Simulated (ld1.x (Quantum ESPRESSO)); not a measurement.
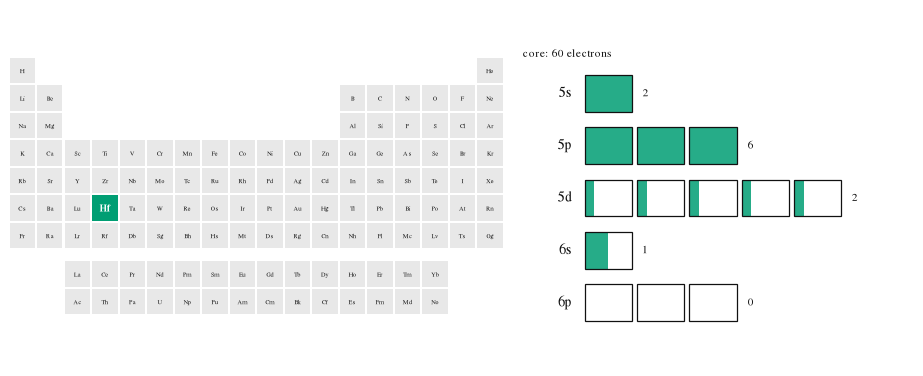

Left, the place of hafnium in the periodic table; right, the valence shells of the reference configuration: a box for each of the 2l + 1 orbitals, shaded by the share of the shell that is filled, with the electron count at the right.

Hf: pseudopotential generation (part 1 of 2)

System: hafnium (Hf, Z = 72), core [Kr] 4d10 4f14, reference valence 5s2 5p6 5d2 6s1 6p0 (an ion of charge +1), valence charge 12.
Method: PAW potential, PBEsol, fully relativistic, made with ld1.x (Quantum ESPRESSO) 7.5.

### Input
```
 &input
   title='Hf', zed=72., rel=2, dft='PBESOL', iswitch=3,
   config='[Xe] 4f14 5d2 6s1 6p0', rel_dist='average',
   nld=5, rlderiv=3.25, eminld=-7.0, emaxld=5.0, deld=0.02
 /
 &inputp
   pseudotype=3, lpaw=.true., tm=.true., lloc=-2, rcloc=1.45,
   nlcc=.true., new_core_ps=.true.,
   which_augfun='BESSEL', rmatch_augfun=1.50,
   file_pseudopw='Hf.UPF', file_wfcaegen='ae.wfc', file_wfcncgen='nc.wfc', file_beta='beta', file_chi='chi', file_wfcusgen='us.wfc'
 /
6
5S  1  0   2.00   0.00  1.45  1.50  0.0
6S  2  0   1.00   0.00  1.45  1.50  0.0
5P  2  1   6.00   0.00  2.15  2.60  0.0
6P  3  1   0.00   0.00  2.15  2.60  0.0
5D  3  2   2.00   0.00  2.15  3.00  0.0
5D  3  2   0.00   0.10  2.15  3.00  0.0
 &test
   configts(1)='5s2 5p6 5d2 6s1 6p0'
 /
```

### Input of the test run
```
 &input
   title='Hf', zed=72., rel=2, dft='PBESOL', iswitch=2,
   config='[Xe] 4f14 5d2 6s1 6p0', rel_dist='average'
 /
 &test
   file_pseudo='Hf.UPF', nconf=8,
   configts(1)='5s2 5p6 5d2 6s1 6p0',
   configts(2)='5s2 5p6 5d2 6s2 6p0',
   configts(3)='5s2 5p6 5d2 6s0 6p0',
   configts(4)='5s2 5p6 5d1 6s0 6p0',
   configts(5)='5s2 5p6 5d1 6s2 6p1',
   configts(6)='5s2 5p6 5d3 6s1 6p0',
   configts(7)='5s2 5p6 5d2 6s0 6p1',
   configts(8)='5s2 5p5 5d2 6s2 6p0'
 /
```

Command:
```bash
ld1.x < Hf.in > Hf.out
```

### The program's output
```
     Program LD1 v.7.5
     --------------------------- All-electron run ----------------------------

     Hf
     dirac relativistic calculation

     atomic number is 72.00
     dft =PBESOL   lsd =0 sic =0 latt =0  beta=0.20 tr2=1.0E-14
     Exchange-correlation= PBESOL
                           (   1   4  10   8   0   0   0)
     mesh =1271 r(mesh) =  99.31870 a.u. xmin = -7.00 dx = 0.01250
     1 Ry =  13.60569312 eV, c = 137.03599908

     n l j   nl                  e(Ry)          e(Ha)          e(eV)
     Spin orbit split results
     1 0 0.5 1S 1( 2.00)     -4790.9080     -2395.4540    -65183.6237
     2 0 0.5 2S 1( 2.00)      -819.2475      -409.6237    -11146.4294
     2 1 0.5 2P 1( 2.00)      -782.4772      -391.2386    -10646.1451
     2 1 1.5 2P 1( 4.00)      -694.9210      -347.4605     -9454.8812
     3 0 0.5 3S 1( 2.00)      -187.0342       -93.5171     -2544.7304
     3 1 0.5 3P 1( 2.00)      -170.7379       -85.3689     -2323.0071
     3 1 1.5 3P 1( 4.00)      -151.9767       -75.9884     -2067.7487
     4 0 0.5 4S 1( 2.00)       -38.0644       -19.0322      -517.8927
     4 1 0.5 4P 1( 2.00)       -31.3918       -15.6959      -427.1071
     4 1 1.5 4P 1( 4.00)       -27.0921       -13.5461      -368.6073
     3 2 1.5 3D 1( 4.00)      -124.3933       -62.1967     -1692.4575
     3 2 2.5 3D 1( 6.00)      -120.3006       -60.1503     -1636.7732
     5 0 0.5 5S 1( 2.00)        -5.4267        -2.7134       -73.8346
     5 1 0.5 5P 1( 2.00)        -3.5381        -1.7691       -48.1389
     5 1 1.5 5P 1( 4.00)        -2.9652        -1.4826       -40.3431
     4 2 1.5 4D 1( 4.00)       -16.1279        -8.0639      -219.4310
     4 2 2.5 4D 1( 6.00)       -15.3405        -7.6703      -208.7187
     4 3 2.5 4F 1( 6.00)        -1.8176        -0.9088       -24.7291
     4 3 3.5 4F 1( 8.00)        -1.6893        -0.8447       -22.9842
     5 2 1.5 5D 1( 0.80)        -0.7026        -0.3513        -9.5599
     5 2 2.5 5D 1( 1.20)        -0.6648        -0.3324        -9.0457
     6 0 0.5 6S 1( 1.00)        -0.8089        -0.4044       -11.0051
     6 1 0.5 6P 1( 0.00)        -0.5000        -0.2500        -6.8024
     6 1 1.5 6P 1( 0.00)        -0.4523        -0.2261        -6.1537
     Averaged results
     1 0     1S 1( 2.00)     -4790.9080     -2395.4540    -65183.6237
     2 0     2S 1( 2.00)      -819.2475      -409.6237    -11146.4294
     2 1     2P 1( 6.00)      -724.1064      -362.0532     -9851.9692
     3 0     3S 1( 2.00)      -187.0342       -93.5171     -2544.7304
     3 1     3P 1( 6.00)      -158.2304       -79.1152     -2152.8348
     4 0     4S 1( 2.00)       -38.0644       -19.0322      -517.8927
     4 1     4P 1( 6.00)       -28.5254       -14.2627      -388.1073
     3 2     3D 1(10.00)      -121.9377       -60.9688     -1659.0469
     5 0     5S 1( 2.00)        -5.4267        -2.7134       -73.8346
     5 1     5P 1( 6.00)        -3.1562        -1.5781       -42.9417
     4 2     4D 1(10.00)       -15.6555        -7.8277      -213.0036
     4 3     4F 1(14.00)        -1.7443        -0.8721       -23.7320
     5 2     5D 1( 2.00)        -0.6800        -0.3400        -9.2514
     6 0     6S 1( 1.00)        -0.8089        -0.4044       -11.0051
     6 1     6P 1( 0.00)        -0.4682        -0.2341        -6.3699

     final scf error:  8.2E-15 reached in  36 iterations

     Etot =  -30185.646672 Ry,  -15092.823336 Ha, -410696.645341 eV

     Ekin =   33770.211320 Ry,   16885.105660 Ha,  459467.131923 eV
     Encl =  -75156.931405 Ry,  -37578.465702 Ha,-1022562.144759 eV
     Eh   =   11810.896502 Ry,    5905.448251 Ha,  160695.433315 eV
     Exc  =    -609.823090 Ry,    -304.911545 Ha,   -8297.065820 eV

     normalization and overlap integrals

     s(1S/1S) =  1.000000  <r> =   0.0190  <r2> =    0.0005  r(max) =   0.0120
     s(2S/2S) =  1.000000  <r> =   0.0798  <r2> =    0.0076  r(max) =   0.0679
     s(2P/2P) =  1.000000  <r> =   0.0661  <r2> =    0.0054  r(max) =   0.0516
     s(2P/2P) =  1.000000  <r> =   0.0739  <r2> =    0.0066  r(max) =   0.0577
     s(3S/3S) =  1.000000  <r> =   0.2082  <r2> =    0.0497  r(max) =   0.1917
     s(3P/3P) =  1.000000  <r> =   0.1981  <r2> =    0.0457  r(max) =   0.1801
     s(3P/3P) =  1.000000  <r> =   0.2125  <r2> =    0.0524  r(max) =   0.1941
     s(4S/4S) =  1.000000  <r> =   0.4682  <r2> =    0.2478  r(max) =   0.4375
     s(4P/4P) =  1.000000  <r> =   0.4746  <r2> =    0.2568  r(max) =   0.4375
     s(4P/4P) =  1.000000  <r> =   0.5076  <r2> =    0.2934  r(max) =   0.4657
     s(3D/3D) =  1.000000  <r> =   0.1864  <r2> =    0.0408  r(max) =   0.1531
     s(3D/3D) =  1.000000  <r> =   0.1908  <r2> =    0.0426  r(max) =   0.1570
     s(5S/5S) =  1.000000  <r> =   1.1359  <r2> =    1.4527  r(max) =   1.0109
     s(5P/5P) =  1.000000  <r> =   1.2662  <r2> =    1.8225  r(max) =   1.1033
     s(5P/5P) =  1.000000  <r> =   1.3761  <r2> =    2.1552  r(max) =   1.1893
     s(4D/4D) =  1.000000  <r> =   0.5286  <r2> =    0.3246  r(max) =   0.4657
     s(4D/4D) =  1.000000  <r> =   0.5402  <r2> =    0.3387  r(max) =   0.4775
     s(4F/4F) =  1.000000  <r> =   0.6707  <r2> =    0.5823  r(max) =   0.4542
     s(4F/4F) =  1.000000  <r> =   0.6835  <r2> =    0.6072  r(max) =   0.4542
     s(5D/5D) =  1.000000  <r> =   2.2234  <r2> =    5.9525  r(max) =   1.6460
     s(5D/5D) =  1.000000  <r> =   2.3061  <r2> =    6.4067  r(max) =   1.6876
     s(6S/6S) =  1.000000  <r> =   3.1890  <r2> =   11.4583  r(max) =   2.7825
     s(6P/6P) =  1.000000  <r> =   3.9755  <r2> =   17.8995  r(max) =   3.3985
     s(6P/6P) =  1.000000  <r> =   4.2712  <r2> =   20.6318  r(max) =   3.6632

     ------------------------ End of All-electron run ------------------------

     --------------------- Generating PAW atomic setup --------------------

      Generating local potential from pseudized AE potential:
      Matching radius rcloc =   1.4500
      Enforcing V''(0)=0 (lloc=-2)

      Local pseudo, rcloc= 1.453 Estimated cut-off energy=    15.04 Ry

      Computing core charge for nlcc:

       r > 0.90 : true rho core
      Core charge pseudized with two Bessel functions
      Integrated core pseudo-charge :  27.42

     Fully relativistic calculation: |psi|^2

     Wfc 5S LC norm =  0.99962842 SC norm =  0.00037158 missing  0.00000000
     Speed at rcutus      0.557 a.u.,  v/c =  0.004063,  (v/c)^2 = -0.00001651

     Wfc 6S LC norm =  0.99995191 SC norm =  0.00004618 missing  0.00000191
     Speed at rcutus      0.232 a.u.,  v/c =  0.001690,  (v/c)^2 =  0.00000285

     Wfc 5P LC norm =  0.99970235 SC norm =  0.00029764 missing  0.00000001
     Speed at rcutus      0.260 a.u.,  v/c =  0.001895,  (v/c)^2 = -0.00000359

     Wfc 5P LC norm =  0.99974636 SC norm =  0.00025361 missing  0.00000004
     Speed at rcutus      0.289 a.u.,  v/c =  0.002112,  (v/c)^2 = -0.00000446

     Wfc 6P LC norm =  0.99996936 SC norm =  0.00003043 missing  0.00000021
     Speed at rcutus      0.500 a.u.,  v/c =  0.003651,  (v/c)^2 =  0.00001333

     Wfc 6P LC norm =  0.99997284 SC norm =  0.00002371 missing  0.00000345
     Speed at rcutus      0.433 a.u.,  v/c =  0.003158,  (v/c)^2 =  0.00000997

     Wfc 5D LC norm =  0.99990183 SC norm =  0.00009813 missing  0.00000004
     Speed at rcutus      0.346 a.u.,  v/c =  0.002525,  (v/c)^2 =  0.00000638

     Wfc 5D LC norm =  0.99990897 SC norm =  0.00008909 missing  0.00000194
     Speed at rcutus      0.369 a.u.,  v/c =  0.002696,  (v/c)^2 =  0.00000727
      Wfc-us  5S rcutus= 1.489  Estimated cut-off energy=    23.45 Ry
      Wfc-us  6S rcutus= 1.489  Estimated cut-off energy=    41.88 Ry
      Wfc-us  5P rcutus= 2.581  Estimated cut-off energy=    13.40 Ry
      Wfc-us  5P rcutus= 2.581  Estimated cut-off energy=    13.18 Ry
      Wfc-us  6P rcutus= 2.581  Estimated cut-off energy=    10.35 Ry
      Wfc-us  6P rcutus= 2.581  Estimated cut-off energy=    24.86 Ry
      Wfc-us  5D rcutus= 2.999  Estimated cut-off energy=    13.01 Ry
      Wfc-us  5D rcutus= 2.999  Estimated cut-off energy=    12.96 Ry
      Wfc-us  5D rcutus= 2.999  Estimated cut-off energy=    22.54 Ry
      Wfc-us  5D rcutus= 2.999  Estimated cut-off energy=    22.01 Ry

     Required augmentation: BESSEL   radius:    1.500000
     Suggested rho cutoff for augmentation:  43.66 Ry

     Estimated PAW energy = -690.174077 Ryd

     The PAW screened D coefficients
     7.82556     2.44226     0.00000     0.00000     0.00000     0.00000
     0.00000     0.00000     0.00000     0.00000
     2.44226     0.78053     0.00000     0.00000     0.00000     0.00000
     0.00000     0.00000     0.00000     0.00000
     0.00000     0.00000    -2.17977     0.00000    -0.50401     0.00000
     0.00000     0.00000     0.00000     0.00000
     0.00000     0.00000     0.00000    -1.17692     0.00000     1.40060
     0.00000     0.00000     0.00000     0.00000
     0.00000     0.00000    -0.50401     0.00000     0.10051     0.00000
     0.00000     0.00000     0.00000     0.00000
     0.00000     0.00000     0.00000     1.40060     0.00000     1.36260
     0.00000     0.00000     0.00000     0.00000
     0.00000     0.00000     0.00000     0.00000     0.00000     0.00000
    -0.28463     0.00000     0.07989     0.00000
     0.00000     0.00000     0.00000     0.00000     0.00000     0.00000
     0.00000    -0.23027     0.00000     0.05231
     0.00000     0.00000     0.00000     0.00000     0.00000     0.00000
     0.07989     0.00000     0.03464     0.00000
     0.00000     0.00000     0.00000     0.00000     0.00000     0.00000
     0.00000     0.05231     0.00000     0.04679

     The PAW descreened D coefficients (US)
     1.12161     0.18641     0.00000     0.00000     0.00000     0.00000
     0.00000     0.00000     0.00000     0.00000
     0.18641     0.02367     0.00000     0.00000     0.00000     0.00000
     0.00000     0.00000     0.00000     0.00000
     0.00000     0.00000     5.90585     0.00000     1.99652     0.00000
     0.00000     0.00000     0.00000     0.00000
     0.00000     0.00000     0.00000     5.04745     0.00000    -1.48042
     0.00000     0.00000     0.00000     0.00000
     0.00000     0.00000     1.99652     0.00000     0.40899     0.00000
     0.00000     0.00000     0.00000     0.00000
     0.00000     0.00000     0.00000    -1.48042     0.00000    -3.67571
     0.00000     0.00000     0.00000     0.00000
     0.00000     0.00000     0.00000     0.00000     0.00000     0.00000
     3.77435     0.00000     0.96120     0.00000
     0.00000     0.00000     0.00000     0.00000     0.00000     0.00000
     0.00000     3.38046     0.00000     1.22371
     0.00000     0.00000     0.00000     0.00000     0.00000     0.00000
     0.96120     0.00000    -1.30652     0.00000
     0.00000     0.00000     0.00000     0.00000     0.00000     0.00000
     0.00000     1.22371     0.00000    -0.39327

     ------------------- End of pseudopotential generation -------------------

     --------------------------- All-electron run ----------------------------

     Hf
     dirac relativistic calculation

     atomic number is 72.00
     dft = SLA  PW   PSX  PSC   lsd =0 sic =0 latt =0  beta=0.20 tr2=1.0E-14
     Exchange-correlation=  SLA  PW   PSX  PSC
                           (   1   4  10   8   0   0   0)
     mesh =1271 r(mesh) =  99.31870 a.u. xmin = -7.00 dx = 0.01250
     1 Ry =  13.60569312 eV, c = 137.03599908

     n l j   nl                  e(Ry)          e(Ha)          e(eV)
     Spin orbit split results
     1 0 0.5 1S 1( 2.00)     -4790.9080     -2395.4540    -65183.6237
     2 0 0.5 2S 1( 2.00)      -819.2475      -409.6237    -11146.4294
     2 1 0.5 2P 1( 2.00)      -782.4772      -391.2386    -10646.1451
     2 1 1.5 2P 1( 4.00)      -694.9210      -347.4605     -9454.8812
     3 0 0.5 3S 1( 2.00)      -187.0342       -93.5171     -2544.7304
     3 1 0.5 3P 1( 2.00)      -170.7379       -85.3689     -2323.0071
     3 1 1.5 3P 1( 4.00)      -151.9767       -75.9884     -2067.7487
     4 0 0.5 4S 1( 2.00)       -38.0644       -19.0322      -517.8927
     4 1 0.5 4P 1( 2.00)       -31.3918       -15.6959      -427.1071
     4 1 1.5 4P 1( 4.00)       -27.0921       -13.5461      -368.6073
     3 2 1.5 3D 1( 4.00)      -124.3933       -62.1967     -1692.4575
     3 2 2.5 3D 1( 6.00)      -120.3006       -60.1503     -1636.7732
     5 0 0.5 5S 1( 2.00)        -5.4267        -2.7134       -73.8346
     5 1 0.5 5P 1( 2.00)        -3.5381        -1.7691       -48.1389
     5 1 1.5 5P 1( 4.00)        -2.9652        -1.4826       -40.3431
     4 2 1.5 4D 1( 4.00)       -16.1279        -8.0639      -219.4310
     4 2 2.5 4D 1( 6.00)       -15.3405        -7.6703      -208.7187
     4 3 2.5 4F 1( 6.00)        -1.8176        -0.9088       -24.7291
     4 3 3.5 4F 1( 8.00)        -1.6893        -0.8447       -22.9842
     5 2 1.5 5D 1( 0.80)        -0.7026        -0.3513        -9.5599
     5 2 2.5 5D 1( 1.20)        -0.6648        -0.3324        -9.0457
     6 0 0.5 6S 1( 1.00)        -0.8089        -0.4044       -11.0051
     6 1 0.5 6P 1( 0.00)        -0.5000        -0.2500        -6.8024
     6 1 1.5 6P 1( 0.00)        -0.4523        -0.2261        -6.1537
     Averaged results
     1 0     1S 1( 2.00)     -4790.9080     -2395.4540    -65183.6237
     2 0     2S 1( 2.00)      -819.2475      -409.6237    -11146.4294
     2 1     2P 1( 6.00)      -724.1064      -362.0532     -9851.9692
     3 0     3S 1( 2.00)      -187.0342       -93.5171     -2544.7304
     3 1     3P 1( 6.00)      -158.2304       -79.1152     -2152.8348
     4 0     4S 1( 2.00)       -38.0644       -19.0322      -517.8927
     4 1     4P 1( 6.00)       -28.5254       -14.2627      -388.1073
     3 2     3D 1(10.00)      -121.9377       -60.9688     -1659.0469
     5 0     5S 1( 2.00)        -5.4267        -2.7134       -73.8346
     5 1     5P 1( 6.00)        -3.1562        -1.5781       -42.9417
     4 2     4D 1(10.00)       -15.6555        -7.8277      -213.0036
     4 3     4F 1(14.00)        -1.7443        -0.8721       -23.7320
     5 2     5D 1( 2.00)        -0.6800        -0.3400        -9.2514
     6 0     6S 1( 1.00)        -0.8089        -0.4044       -11.0051
     6 1     6P 1( 0.00)        -0.4682        -0.2341        -6.3699

     final scf error:  8.2E-15 reached in  36 iterations

     Etot =  -30185.646672 Ry,  -15092.823336 Ha, -410696.645341 eV

     Ekin =   33770.211320 Ry,   16885.105660 Ha,  459467.131923 eV
     Encl =  -75156.931405 Ry,  -37578.465702 Ha,-1022562.144759 eV
     Eh   =   11810.896502 Ry,    5905.448251 Ha,  160695.433315 eV
     Exc  =    -609.823090 Ry,    -304.911545 Ha,   -8297.065820 eV

     normalization and overlap integrals

     s(1S/1S) =  1.000000  <r> =   0.0190  <r2> =    0.0005  r(max) =   0.0120
     s(2S/2S) =  1.000000  <r> =   0.0798  <r2> =    0.0076  r(max) =   0.0679
     s(2P/2P) =  1.000000  <r> =   0.0661  <r2> =    0.0054  r(max) =   0.0516
     s(2P/2P) =  1.000000  <r> =   0.0739  <r2> =    0.0066  r(max) =   0.0577
     s(3S/3S) =  1.000000  <r> =   0.2082  <r2> =    0.0497  r(max) =   0.1917
     s(3P/3P) =  1.000000  <r> =   0.1981  <r2> =    0.0457  r(max) =   0.1801
     s(3P/3P) =  1.000000  <r> =   0.2125  <r2> =    0.0524  r(max) =   0.1941
     s(4S/4S) =  1.000000  <r> =   0.4682  <r2> =    0.2478  r(max) =   0.4375
     s(4P/4P) =  1.000000  <r> =   0.4746  <r2> =    0.2568  r(max) =   0.4375
     s(4P/4P) =  1.000000  <r> =   0.5076  <r2> =    0.2934  r(max) =   0.4657
     s(3D/3D) =  1.000000  <r> =   0.1864  <r2> =    0.0408  r(max) =   0.1531
     s(3D/3D) =  1.000000  <r> =   0.1908  <r2> =    0.0426  r(max) =   0.1570
     s(5S/5S) =  1.000000  <r> =   1.1359  <r2> =    1.4527  r(max) =   1.0109
     s(5P/5P) =  1.000000  <r> =   1.2662  <r2> =    1.8225  r(max) =   1.1033
     s(5P/5P) =  1.000000  <r> =   1.3761  <r2> =    2.1552  r(max) =   1.1893
     s(4D/4D) =  1.000000  <r> =   0.5286  <r2> =    0.3246  r(max) =   0.4657
     s(4D/4D) =  1.000000  <r> =   0.5402  <r2> =    0.3387  r(max) =   0.4775
     s(4F/4F) =  1.000000  <r> =   0.6707  <r2> =    0.5823  r(max) =   0.4542
     s(4F/4F) =  1.000000  <r> =   0.6835  <r2> =    0.6072  r(max) =   0.4542
     s(5D/5D) =  1.000000  <r> =   2.2234  <r2> =    5.9525  r(max) =   1.6460
     s(5D/5D) =  1.000000  <r> =   2.3061  <r2> =    6.4067  r(max) =   1.6876
     s(6S/6S) =  1.000000  <r> =   3.1890  <r2> =   11.4583  r(max) =   2.7825
     s(6P/6P) =  1.000000  <r> =   3.9755  <r2> =   17.8995  r(max) =   3.3985
     s(6P/6P) =  1.000000  <r> =   4.2712  <r2> =   20.6318  r(max) =   3.6632

     ------------------------ End of All-electron run ------------------------

     Computing logarithmic derivative in   3.25308
     Computing logarithmic derivative in   3.25308
     Computing the partial wave expansion
     R is outside the sphere for l=    0 j= 0.50
     R is outside the sphere for l=    0 j= 0.50
     R is outside the sphere for l=    1 j= 0.50
     R is outside the sphere for l=    1 j= 0.50
     R is outside the sphere for l=    1 j= 1.50
     R is outside the sphere for l=    1 j= 1.50
     R is outside the sphere for l=    2 j= 1.50
     R is outside the sphere for l=    2 j= 1.50
     R is outside the sphere for l=    2 j= 2.50
     R is outside the sphere for l=    2 j= 2.50

     ---------------------- Testing the pseudopotential ----------------------

     Hf
     dirac relativistic calculation

     atomic number is 72.00   valence charge is 12.00
     dft = SLA  PW   PSX  PSC   lsd =0 sic =0 latt =0  beta=0.20 tr2=1.0E-14
     mesh =1271 r(mesh) =  99.31870 xmin = -7.00 dx = 0.01250

     n l  j  nl             e AE (Ry)       e PS (Ry)    De AE-PS (Ry)
     1 0 0.5 5S   1( 2.00)       -5.42674       -5.42674        0.00000
     2 1 0.5 5P   1( 2.00)       -3.53814       -3.53814        0.00000
     2 1 1.5 5P   1( 4.00)       -2.96517       -2.96517        0.00000
     3 2 1.5 5D   1( 0.80)       -0.70264       -0.70264        0.00000
     3 2 2.5 5D   1( 1.20)       -0.66485       -0.66485        0.00000
     2 0 0.5 6S   1( 1.00)       -0.80886       -0.80885       -0.00001
     3 1 0.5 6P   1( 0.00)       -0.49997       -0.49997       -0.00000
     3 1 1.5 6P   1( 0.00)       -0.45229       -0.45229        0.00000

     eps = 9.2E-15  iter =  4

     Etot =  -30185.646672 Ry,  -15092.823336 Ha, -410696.645341 eV
     Etotps =  -690.174066 Ry,    -345.087033 Ha,   -9390.296546 eV

     Ekin =     206.686712 Ry,     103.343356 Ha,    2812.115976 eV
     Encl =    -356.371070 Ry,    -178.185535 Ha,   -4848.675421 eV
     Ehrt =      69.333383 Ry,      34.666692 Ha,     943.328733 eV
     Ecxc =    -609.823091 Ry,    -304.911545 Ha,   -8297.065833 eV
     (Ecc =     -91.589321 Ry,     -45.794661 Ha,   -1246.136200 eV)

     ---------------------- End of pseudopotential test ----------------------
```

### Output of the test run (extracts)
```
     ---------------------- Testing the pseudopotential ----------------------

     Hf
     dirac relativistic calculation

     atomic number is 72.00   valence charge is 12.00
     dft =SLA  PW   PSX  PSC   lsd =0 sic =0 latt =0  beta=0.20 tr2=1.0E-14
     mesh =1271 r(mesh) =  99.31870 xmin = -7.00 dx = 0.01250

     n l  j  nl             e AE (Ry)       e PS (Ry)    De AE-PS (Ry)
     1 0 0.5 5S   1( 2.00)       -5.42674       -5.42674        0.00000
     2 1 0.5 5P   1( 2.00)       -3.53814       -3.53814        0.00000
     2 1 1.5 5P   1( 4.00)       -2.96517       -2.96517        0.00000
     3 2 1.5 5D   1( 0.80)       -0.70264       -0.70264        0.00000
     3 2 2.5 5D   1( 1.20)       -0.66485       -0.66485        0.00000
     2 0 0.5 6S   1( 1.00)       -0.80886       -0.80885       -0.00001
     3 1 0.5 6P   1( 0.00)       -0.49997       -0.49997       -0.00000
     3 1 1.5 6P   1( 0.00)       -0.45229       -0.45229        0.00000

     eps = 7.4E-15  iter =  5

     Etot =  -30185.646672 Ry,  -15092.823336 Ha, -410696.645341 eV
     Etotps =  -690.174067 Ry,    -345.087033 Ha,   -9390.296554 eV

     Ekin =     206.686709 Ry,     103.343355 Ha,    2812.115939 eV
     Encl =    -356.371068 Ry,    -178.185534 Ha,   -4848.675392 eV
     Ehrt =      69.333383 Ry,      34.666691 Ha,     943.328730 eV
     Ecxc =    -609.823091 Ry,    -304.911545 Ha,   -8297.065832 eV
     (Ecc =     -91.589321 Ry,     -45.794661 Ha,   -1246.136200 eV)

     ---------------------- End of pseudopotential test ----------------------
```

(Continued in part 2.) Outcome of the run: generated.

The run behind this took 3.5 s of wall time on one thread (processor not recorded).
